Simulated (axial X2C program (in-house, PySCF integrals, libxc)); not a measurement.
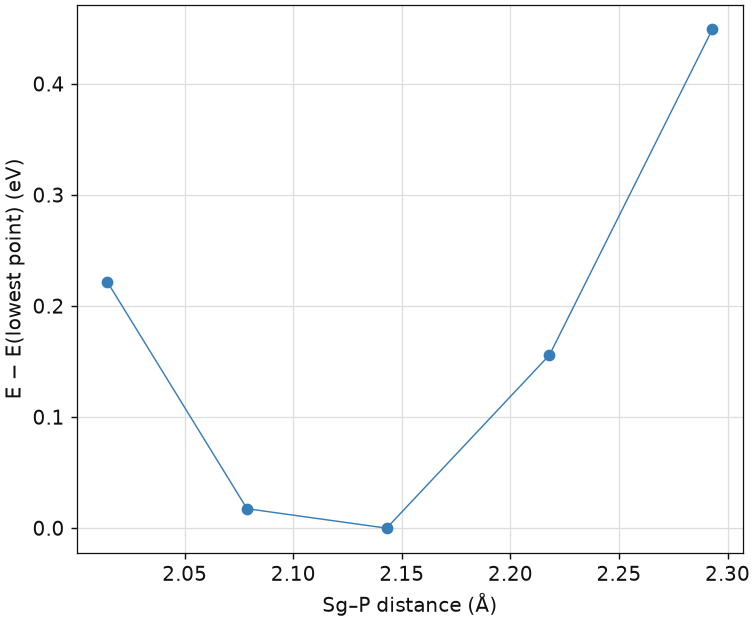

Fig. 1: Energy at 5 bond lengths, for one set of occupations held fixed; the line joins the points. A polynomial of degree 3 through 5 points gives rₑ = 2.117 Å, ωₑ = 610.6 cm⁻¹ and Bₑ = 0.1354 cm⁻¹. The minimum lies 4.34 eV below Sg⁺ + P, each computed as one determinant at the same level.

**Run report: SgP⁺, relativistic diatomic calculation**

SgP⁺, single determinant with M_S = 0 and |Λ| = 0. Computed at this level: PBE0, spin-free X2C-1e, Sg dyall-cv3z, P dyall-v3z (cores contracted) (axial X2C program (in-house, PySCF integrals, libxc)).

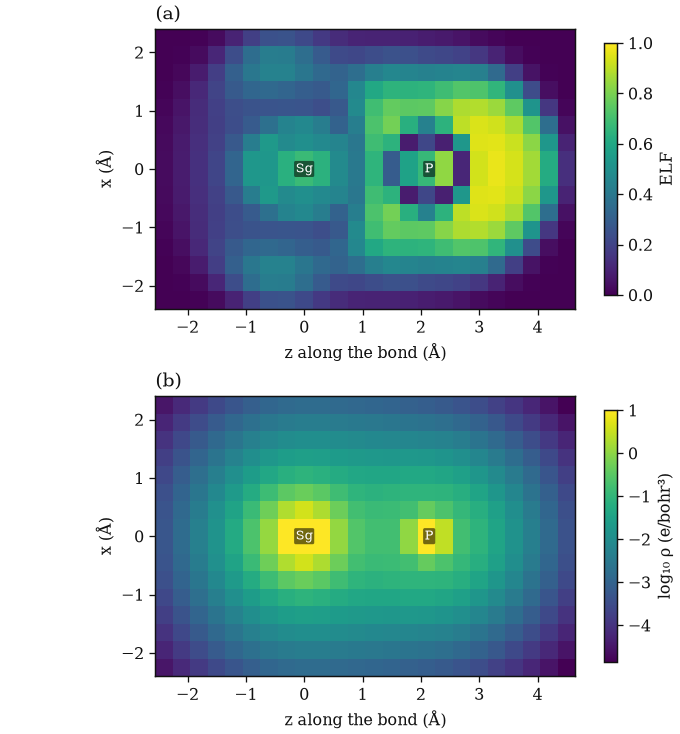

Fig. 2: (a) electron localisation function; (b) electron density on a logarithmic scale, in a plane that holds the axis, at 2.14 Å, on points 0.3 Å apart (one half computed, the other mirrored); the structure near the nuclei is finer than these points.

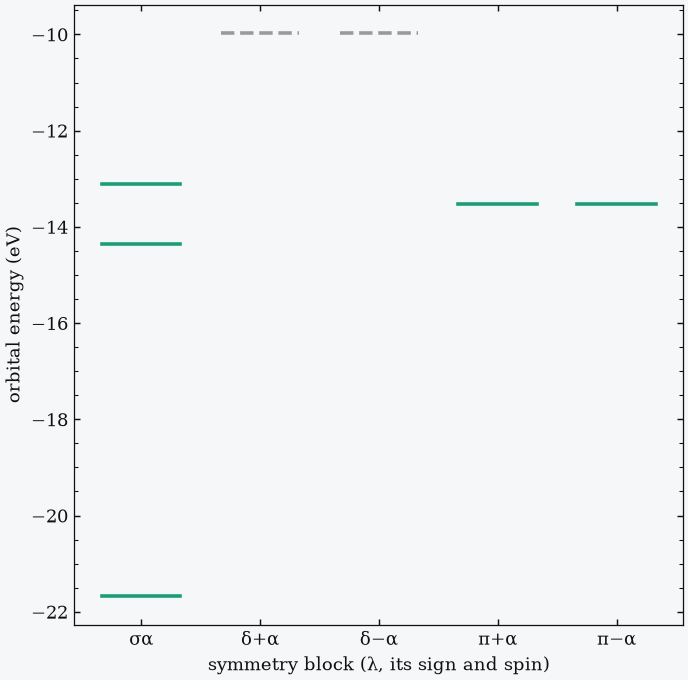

Fig. 3: Orbital energies near the frontier at 2.14 Å, filled (solid) and empty (dashed); a label such as π−α means λ = −1 and α spin, and the β levels equal the α ones. The highest filled orbital (σα; 60 % Sg d, 20 % Sg s) lies at −13.12 eV, the lowest empty one (δ+α; 99 % Sg d) at −9.97 eV.

Input and output of the run follow.

The input:
```
{"zs": [106, 15], "q": 1, "bas": ["dyall-cv3z", "dyall-v3z"], "levels": ["PBE0", "HF", "TPSS"], "cc": true, "r0": 2.3, "thr": -1.0, "nmax": 90, "npts": 10, "nst": 2, "ntry": 6}
```

The line is the task of a batch: nuclear charges, charge, bases, the levels to run, a first guess of the distance and further settings. This report covers PBE0 without spin-orbit coupling. The log is that of the reference distance 2.143 Å.

The run was one of a batch that the task file lists, launched with:
```bash
python <driver script> task.json out
```

Log:
```
spin-free X2C-1e  PBE0
basis functions 268  fitting functions 1233  grid points 5081
iter        total energy     max residual
   1     -40872.953663821     2.15e+01
   2     -40875.165278452     2.77e-02
   3     -40875.119156011     5.76e-02
   4     -40875.165516387     2.84e-02
   5     -40875.180666495     6.54e-03
   6     -40875.181652098     7.32e-04
   7     -40875.181662597     9.99e-05
   8     -40875.181662739     7.91e-05
   9     -40875.181662891     7.70e-06
  10     -40875.181662893     1.31e-06
converged
one-electron -55927.15115096  Coulomb 15322.89007636  exact exchange -162.73690176  xc functional -500.80700214  nuclear repulsion 392.62331561
```

The points of the curve:

| R (Å) | E (hartree) | dipole (D; origin at the first atom, positive when the second is positive) | highest filled (eV) | lowest empty (eV) |
| --- | --- | --- | --- | --- |
| 2.014 | −40875.173518 | 0.41 | −13.27 | −9.98 |
| 2.079 | −40875.181020 | 0.46 | −13.19 | −9.97 |
| 2.143 | −40875.181663 | 0.55 | −13.12 | −9.97 |
| 2.218 | −40875.175934 | 0.67 | −13.03 | −9.96 |
| 2.293 | −40875.165161 | 0.82 | −12.95 | −9.95 |

Results in brief:

- outcome: converged
- bond length rₑ: 2.117 Å
- ωₑ: 610.6 cm⁻¹
- energy at the minimum: −40875.18211 hartree
- depth below the fragments: 4.34 eV
- hardware: 1 thread of Arm Neoverse V2, 24 GiB of memory available, shared host
- wall time: 3 s

Remarks:

Caveats: 5 of the 10 points asked for were kept.
